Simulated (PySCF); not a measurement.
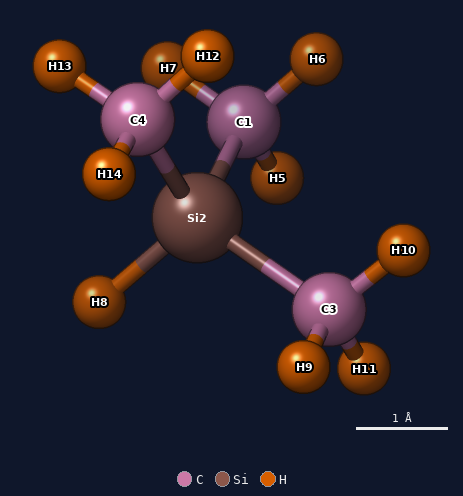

Fig. 1: The input geometry of run A (ball-and-stick view, seen at a tilt; atoms are numbered from 1 in the order of the input).

**Two runs on C$_{3}$H$_{10}$Si**

System: C$_{3}$H$_{10}$Si (trimethylsilane).
Method of run A: TDDFT PBE0/def2-TZVP, vertical, gas phase, core orbitals frozen in the response (PySCF 2.14.0).

The geometry comes from this level: PBE0-D3(BJ)/def2-SVP. Text and figures count atoms from 1; the logs count them from 0 in places.

### The input, run A
```
{"job": {"kind": "uv", "xc": "PBE0", "basis": "def2-TZVP"}, "charge": 0, "multiplicity": 1}
C     -0.332812     1.679341    -0.505968
Si    -0.081272     0.093360     0.475861
C     -1.301058    -1.221871    -0.094221
C      1.685675    -0.523332     0.272723
H     -1.355248     2.068891    -0.381198
H     -0.166661     1.503919    -1.581130
H      0.368952     2.463194    -0.180268
H     -0.328256     0.381441     1.928504
H     -1.178818    -2.155432     0.476908
H     -1.153852    -1.456204    -1.160856
H     -2.340255    -0.880923     0.035479
H      1.903530    -0.743637    -0.784804
H      2.412767     0.228492     0.617388
H      1.854319    -1.445296     0.851154
```

The first line tells a small driver script what to run in PySCF; the rest is the geometry in Å.

Command:
```bash
OMP_NUM_THREADS=1 python <driver script> task.json out
```

Hardware: 1 CPU thread, shared host.

### Output (run A)
```
coarse grid: 11088 points
cycle   1  E = -409.5827340574  dE = -9.311e-02  |g| = 5.092e-01  |ddm| = 2.423e+00
cycle   2  E = -409.5656685188  dE =  1.707e-02  |g| = 5.648e-01  |ddm| = 7.587e-01
cycle   3  E = -409.6477381663  dE = -8.207e-02  |g| = 2.202e-02  |ddm| = 4.175e-01
cycle   4  E = -409.6478518303  dE = -1.137e-04  |g| = 1.022e-02  |ddm| = 2.760e-02
cycle   5  E = -409.6478806964  dE = -2.887e-05  |g| = 1.026e-03  |ddm| = 8.663e-03
cycle   6  E = -409.6478810255  dE = -3.291e-07  |g| = 3.054e-04  |ddm| = 1.255e-03
final grid: 99272 points
cycle   7  E = -409.6380466725  dE = -4.127e-05  |g| = 7.430e-03  |ddm| = 3.755e-02
cycle   8  E = -409.6380427292  dE =  3.943e-06  |g| = 8.393e-03  |ddm| = 1.019e-02
cycle   9  E = -409.6380599546  dE = -1.723e-05  |g| = 2.152e-04  |ddm| = 5.443e-03
cycle  10  E = -409.6380599650  dE = -1.043e-08  |g| = 1.216e-04  |ddm| = 3.142e-04
cycle  11  E = -409.6380599693  dE = -4.296e-09  |g| = 1.098e-05  |ddm| = 1.081e-04
cycle  12  E = -409.6380599694  dE = -2.854e-11  |g| = 3.115e-06  |ddm| = 1.367e-05
converged SCF energy = -409.6380599694

Static polarisability (au): isotropic 64.106, principal 58.906 66.686 66.724

Singlet excitations
state   eV       nm        f      main configurations
  1   8.3719    148.1   0.08562   H->L 0.95
  2   8.3744    148.1   0.08645   H-1->L 0.95
  3   8.5876    144.4   0.00467   H-2->L 0.97
  4   8.7328    142.0   0.00000   H-1->L+1 0.49, H->L+2 0.48
  5   8.7972    140.9   0.00007   H-2->L+1 0.30, H->L+2 0.26, H-1->L+1 0.25
  6   8.7982    140.9   0.00022   H->L+1 0.28, H-2->L+2 0.28, H-1->L+2 0.24
  7   8.8611    139.9   0.02381   H->L+1 0.48, H-1->L+2 0.47
  8   8.8808    139.6   0.10118   H-2->L+1 0.65, H->L+2 0.14, H-1->L+1 0.14
  9   8.8822    139.6   0.10034   H-2->L+2 0.66, H-1->L+2 0.16, H->L+1 0.10
 10   9.6128    129.0   0.00137   H->L+3 0.96

Triplet excitations (Tamm-Dancoff, eV): 8.0622 8.0637 8.2296 8.3290
```

For run B the input was changed thus:
```diff
-"basis": "def2-TZVP"
+"basis": "def2-TZVPD"
```

How does run B compare with run A?

The total energy of run B is 0.32 kcal/mol lower, which measures the change of settings and not a stability. The LUMO goes from 1.07 to 0.30 eV. The lowest excitation goes from 8.37 to 7.71 eV. The strongest computed line goes from 8.88 to 7.72 eV (the strongest in each run, whichever transition that is). Diffuse functions give room to the loosely bound empty orbitals, which lowers the LUMO. The number of SCF iterations is the same. The basis functions go from 190 to 244.

### Output (run B)
```
coarse grid: 11088 points
cycle   1  E = -409.5832594739  dE = -9.280e-02  |g| = 5.091e-01  |ddm| = 3.144e+00
cycle   2  E = -409.5658414699  dE =  1.742e-02  |g| = 5.656e-01  |ddm| = 9.452e-01
cycle   3  E = -409.6482197917  dE = -8.238e-02  |g| = 2.254e-02  |ddm| = 4.114e-01
cycle   4  E = -409.6483382210  dE = -1.184e-04  |g| = 1.051e-02  |ddm| = 3.493e-02
cycle   5  E = -409.6483685887  dE = -3.037e-05  |g| = 1.045e-03  |ddm| = 1.222e-02
cycle   6  E = -409.6483689317  dE = -3.430e-07  |g| = 3.126e-04  |ddm| = 2.382e-03
final grid: 99272 points
cycle   7  E = -409.6385555916  dE = -4.469e-05  |g| = 7.432e-03  |ddm| = 1.882e-01
cycle   8  E = -409.6385516311  dE =  3.961e-06  |g| = 8.403e-03  |ddm| = 1.318e-02
cycle   9  E = -409.6385688944  dE = -1.726e-05  |g| = 2.194e-04  |ddm| = 5.854e-03
cycle  10  E = -409.6385689051  dE = -1.070e-08  |g| = 1.267e-04  |ddm| = 4.962e-04
cycle  11  E = -409.6385689097  dE = -4.672e-09  |g| = 1.118e-05  |ddm| = 1.590e-04
cycle  12  E = -409.6385689098  dE = -3.092e-11  |g| = 3.200e-06  |ddm| = 2.237e-05
converged SCF energy = -409.6385689098

Static polarisability (au): isotropic 67.174, principal 61.506 69.989 70.028

Singlet excitations
state   eV       nm        f      main configurations
  1   7.7146    160.7   0.07428   H->L 0.96
  2   7.7170    160.7   0.07486   H-1->L 0.96
  3   7.9094    156.8   0.00005   H-2->L 0.98
  4   8.2727    149.9   0.02822   H->L+1 0.81, H-1->L+2 0.15
  5   8.2766    149.8   0.02260   H->L+2 0.60, H-1->L+1 0.35
  6   8.2774    149.8   0.02371   H-1->L+2 0.81, H->L+1 0.14
  7   8.2812    149.7   0.00046   H-1->L+1 0.61, H->L+2 0.35
  8   8.3564    148.4   0.05715   H-2->L+1 0.93
  9   8.3574    148.4   0.05695   H-2->L+2 0.93
 10   8.6738    142.9   0.00915   H->L+3 0.97

Triplet excitations (Tamm-Dancoff, eV): 7.5293 7.5311 7.6815 7.9524
```

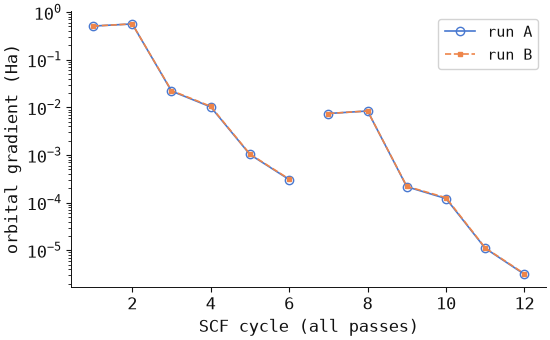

Fig. 2: Convergence of the two runs: orbital gradient against the SCF cycle. A break in a curve parts two SCF passes (coarse and final grid). Run A takes 12 cycles in all, and run B takes 12.

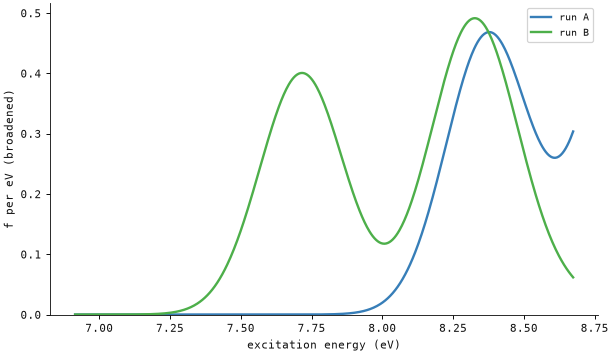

Fig. 3: Absorption of the two runs from their computed states, each broadened by a Gaussian of 0.35 eV full width; the range ends where the shorter list of states ends.

### The two runs side by side

| quantity | run A | run B |
| --- | --- | --- |
| outcome | converged | converged |
| total energy (hartree) | −409.638060 | −409.638569 |
| HOMO (eV) | −8.52 | −8.53 |
| LUMO (eV) | 1.07 | 0.30 |
| dipole moment (D) | 0.58 | 0.58 |
| lowest excitation (eV) | 8.37 | 7.71 |
| SCF iterations | 12 | 12 |
| strongest computed line (eV) | 8.88 | 7.72 |
| basis functions | 190 | 244 |
| wall time (shared host) | 16 s | 23 s |

Hardware used for the timed runs behind this: one thread of Arm Neoverse V2. The machines were shared with other jobs.
